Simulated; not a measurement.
**SiC: single-point calculation**

SiC (P6₃/mmc, 4 atoms in the cell), set up with DFT, PBE, plane waves, PAW.

The structure was built on a prototype by a generator. The geometry comes from this level: r2SCAN.

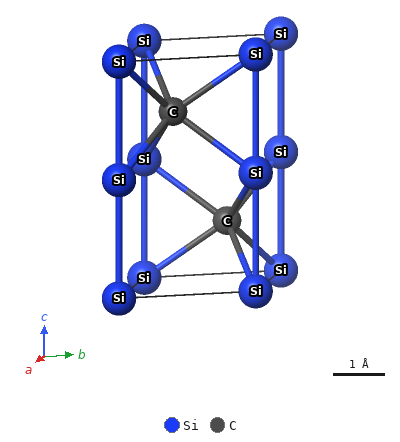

*The structure as given in the input (ball-and-stick view of the cell of the calculation, seen slightly off an axis).*

### The input
```yaml
crystal:
  lattice:
    - [2.856852842, 0.0, 0.0]
    - [-1.428426421, 2.474107136, 0.0]
    - [0.0, 0.0, 4.7019938879]
  atoms:
    - { symbol: Si, position: [0.0, 0.0, 0.0] }
    - { symbol: Si, position: [0.0, 0.0, 0.5] }
    - { symbol: C, position: [0.3333333333, 0.6666666667, 0.25] }
    - { symbol: C, position: [0.6666666667, 0.3333333333, 0.75] }
kpoints:
  mp_grid: { grid: [9, 9, 4] }
hamiltonian:
  xc: pbe
scf:
  occupations: { method: fermi_dirac, width: 0.02 }
  n_extra_bands: 5000
output:
  forces: true
  stress: true
  eigenvalues: true
```

Hardware: 4 threads of Arm Neoverse V1, 24 GiB of memory available, shared host.

Run as:
```bash
dft run input.yaml --threads 4 --pin off --max-ram 3686MiB --backend cpu --events-out ev --progress --plain --runs-dir out
```

### Output
```
Error: inconsistent input (scf.n_extra_bands, basis.ecutwfc, kpoints): n_bands = 5008 exceeds the smallest per-k basis n_pw = 640 (k-point 6, counted from 0 among those solved) — raise basis.ecutwfc or lower scf.n_extra_bands
```

### Outcome

| quantity | value |
| --- | --- |
| outcome | refused by the program |
| space group (tolerance 0.01 Å) | P6₃/mmc (194) |

Some settings of this run were drawn to be unusual or wrong. The program refused the input: “inconsistent input (scf.n_extra_bands, basis.ecutwfc, kpoints): n_bands = 5008 exceeds the smallest per-k basis n_pw = 640 (k-point 6, counted from 0 among those solved) — raise basis.ecutwfc or lower scf.n_extra_bands”

The run behind this (4 atoms in its input) lasted 0.04 s of wall time on 4 threads of Arm Neoverse V1. The machine was shared, so the time is rough. The program was a development build.
